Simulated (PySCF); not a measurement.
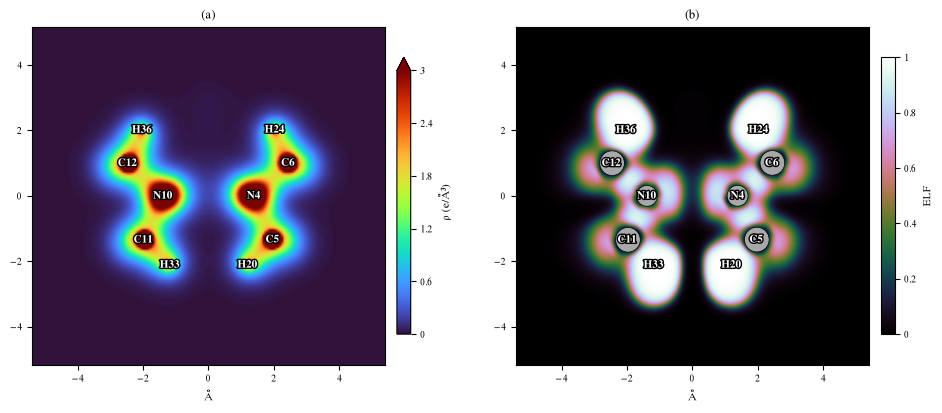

Figure 1: C8H24Al2N2 ((Me2Al-mu-NMe2)2). (a) total electron density; (b) ELF on the plane of atoms C5, N4 and C6. Grey discs cover the atomic cores in the ELF map.

Geometry: PBE0-D3(BJ)/def2-SVP.

Computed with PBE0/pcSseg-1 Al:pcSseg-2, SCF density, gas phase, non-relativistic in PySCF.

```
atom    x (Å)    y (Å)    z (Å)
  Al   0.7076  -1.1988   0.1881
   C   2.3672  -0.9580   1.2202
   C   0.2243  -3.0004  -0.4437
   N  -0.8045  -0.2871   1.1010
   C  -2.0889  -0.9602   0.8986
   C  -0.5985  -0.0373   2.5276
  Al  -0.5547   1.2951  -0.0765
   C   0.5363   2.6575   0.8364
   C  -2.2259   1.8412  -0.9651
   N   0.5918   0.1698  -1.2484
   C  -0.1044  -0.3096  -2.4439
   C   1.8690   0.7724  -1.6300
   H   2.3539  -1.5691   2.1395
   H   2.5630   0.0819   1.5303
   H   3.2457  -1.2902   0.6399
   H   1.0135  -3.4088  -1.0990
   H   0.1369  -3.7002   0.4057
   H  -0.7215  -3.0597  -1.0063
   H  -2.1219  -1.9304   1.4253
   H  -2.2670  -1.1563  -0.1682
   H  -2.9278  -0.3436   1.2672
   H  -1.3991   0.6007   2.9434
   H  -0.5918  -0.9802   3.1038
   H   0.3606   0.4694   2.6972
   H   1.4577   2.2664   1.2986
   H   0.8411   3.4531   0.1344
   H  -0.0387   3.1543   1.6371
   H  -2.7840   1.0281  -1.4570
   H  -2.0244   2.6041  -1.7374
   H  -2.9149   2.3112  -0.2416
   H  -0.3052   0.5156  -3.1500
   H   0.4885  -1.0752  -2.9751
   H  -1.0710  -0.7629  -2.1818
   H   1.7214   1.6242  -2.3183
   H   2.5212   0.0418  -2.1418
   H   2.4033   1.1410  -0.7446
```

Describe what can be read from this map.

Answer.
- The plane passes through N, C and H nuclei.
- C–N (1.46 Å): ρ at the midpoint is about 1.9 e/Å³; the ELF peaks at about 0.95 between the atoms, as expected for localised, covalent bonding.
- C–H (1.10 Å): ρ is about 2 e/Å³ halfway; the ELF climbs to about 1 towards the hydrogen, as it does in any bond to H (a covalent bond by its length).

Cost: the PBE0/pcSseg-1 Al:pcSseg-2 NMR shielding run behind this (36 atoms in its input) took 2.1 min on 2 threads of AMD EPYC 7R43, with a peak memory of 2.9 GiB. The host was shared with other jobs.
